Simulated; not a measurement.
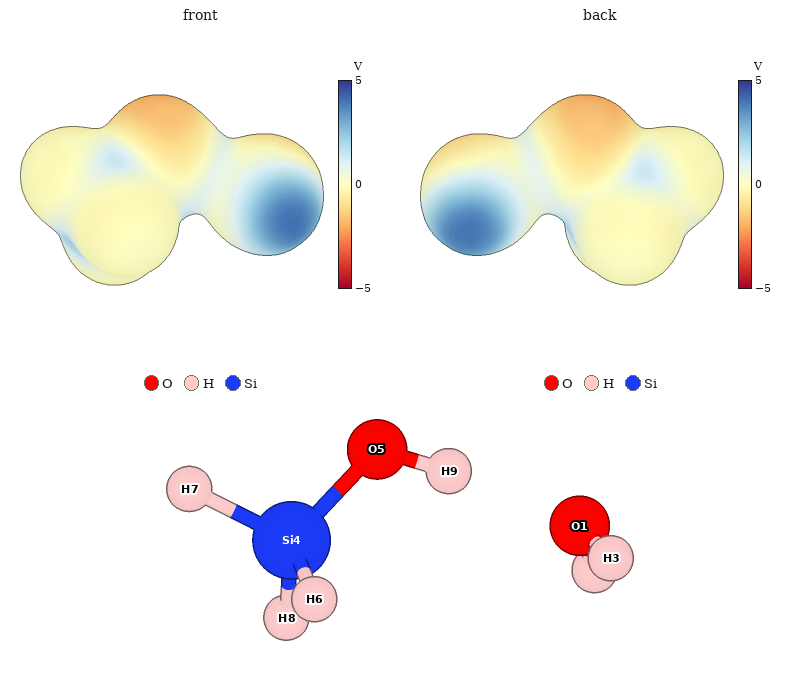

H₂O···H₄OSi (SMILES O.[SiH3]O). The molecular electrostatic potential painted on the density surface at 0.004 e/bohr³, seen from the front and from behind; the colour scale runs from red (negative) to blue (positive). The bare structure is drawn below in the same view.

Geometry: PBE0-D4/def2-TZVP.

The calculation used RKS PBE0-D4/def2-TZVPPD.

```yaml
atoms:
  - { symbol: O, position_ang: [0.1466, -0.0488, -2.2092] }
  - { symbol: H, position_ang: [-0.7520, 0.0339, -2.5372] }
  - { symbol: H, position_ang: [0.4295, -0.9400, -2.4275] }
  - { symbol: Si, position_ang: [-0.0839, 0.0558, 1.5455] }
  - { symbol: O, position_ang: [0.6957, 0.8926, 0.3769] }
  - { symbol: H, position_ang: [0.2785, -1.3923, 1.5417] }
  - { symbol: H, position_ang: [0.3096, 0.6493, 2.8460] }
  - { symbol: H, position_ang: [-1.5678, 0.1345, 1.4044] }
  - { symbol: H, position_ang: [0.5439, 0.6148, -0.5406] }
```

### Where is the surface potential most negative and most positive?

The most negative region (about −1.9 V, or −44 kcal/mol for a unit charge) lies over O5, the most positive (about +4.0 V, or +92 kcal/mol for a unit charge) over H2 and H3. O5 is a likely acceptor of a hydrogen bond.

Run time: the PBE0-D4/def2-TZVPPD run behind this (9 atoms in its input) took 1.7 s (wall time) on 4 threads of Arm Neoverse V1. Launch command: `dft run in.yaml --threads 4 --pin off --events-out ev --progress --plain --max-ram 9574MiB`. The host was shared, and the program was a development build.
